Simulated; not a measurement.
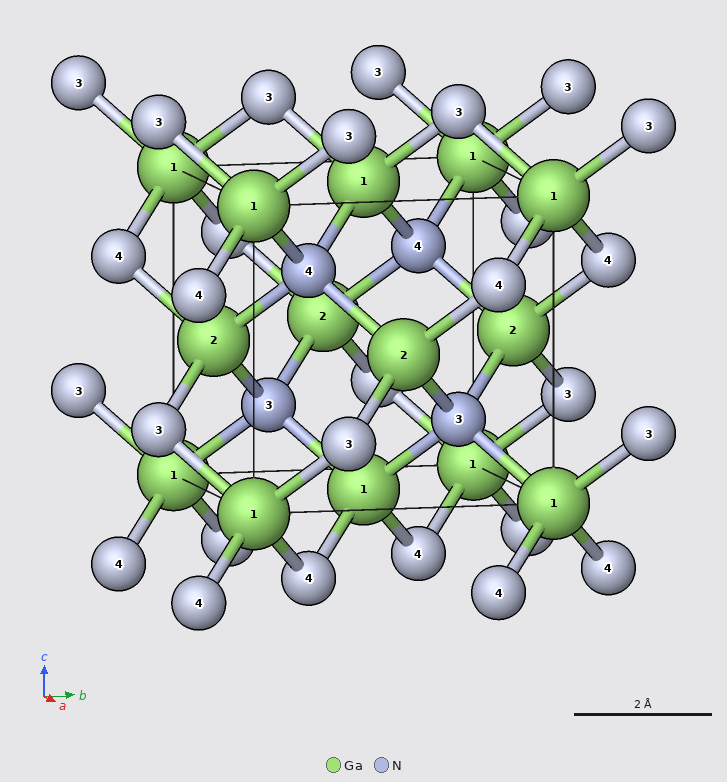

Figure 1. The structure as given in the input (ball-and-stick view of the cell 2 times as large as that of the calculation, set on its symmetry axes, seen slightly off an axis; neighbours outside the cell are drawn fainter; atoms are numbered from 1 in the order of the input). Near neighbours in the crystal (not all of them lie inside the picture): Ga has 4 N at 1.97 Å; N has 4 Ga at 1.97 Å.

**GaN: single-point calculation**

GaN (4 atoms in the cell), set up with DFT, PBE, all-electron LAPW.

**Input file**
```yaml
crystal:
  lattice:
    - [-2.2742431745, 2.2742431745, 0.0]
    - [0.0, 0.0, 4.548486349]
    - [2.2742431745, 2.2742431745, 0.0]
  atoms:
    - { symbol: ga, position: [0.0, 0.0, 0.0] }
    - { symbol: Ga, position: [0.5, 0.5, 0.5] }
    - { symbol: "N", position: [0.0, 0.25, 0.5] }
    - { symbol: "N", position: [0.5, 0.75, 0.0] }
kpoints:
  mp_grid: { grid: [8, 6, 8] }
scf:
  occupations: { method: fermi_dirac, width: 0.02 }
  max_iter: 50
hamiltonian:
  xc: pbe
  pseudopotentials: { kind: all_electron, lapw: { basis_error: 0.001 } }
output:
  forces: true
  stress: true
  eigenvalues: true
```

Command:
```bash
dft run input.yaml --threads 3 --pin off --max-ram 8192MiB --backend cpu --events-out ev --progress --plain --runs-dir out
```

**Output**
```
Error: YAML parse error: error: line 7 column 17: `ga` is not an element symbol (H … Og, case-exact)
 --> <input>:7:17
  |
5 |     - [2.2742431745, 2.2742431745, 0.0]
6 |   atoms:
7 |     - { symbol: ga, position: [0.0, 0.0, 0.0] }
  |                 ^ `ga` is not an element symbol (H … Og, case-exact)
8 |     - { symbol: Ga, position: [0.5, 0.5, 0.5] }
9 |     - { symbol: "N", position: [0.0, 0.25, 0.5] }
  |
```

**Outcome**

- outcome: refused by the program
- space group (tolerance 0.01 Å): F-43m (216)
- hardware: 3 threads of Intel Xeon (Sapphire Rapids), 64 GiB of memory available, shared host

**What went wrong**

This input holds a deliberate fault: an unknown element (`crystal.atoms[0].symbol`). The program refused the input: “YAML parse error: error: line 7 column 17: `ga` is not an element symbol (H … Og, case-exact) --> <input>:7:17 | 5 | - [2.2742431745, 2.2742431745, 0.0] 6 | atoms: 7 | - { symbol: ga, position: [0.0, 0.0, 0.0] } | ^ `ga` is not an element symbol (H … Og, case-exact) 8 | - { symbol: Ga, position: [0.5, 0.5, 0.5] } 9 | …”

Timing: the run behind this (4 atoms in its input) lasted 0.02 s of wall time on 3 threads of Intel Xeon Platinum 8488C (Sapphire Rapids). The machine was shared, and the program was a development build.
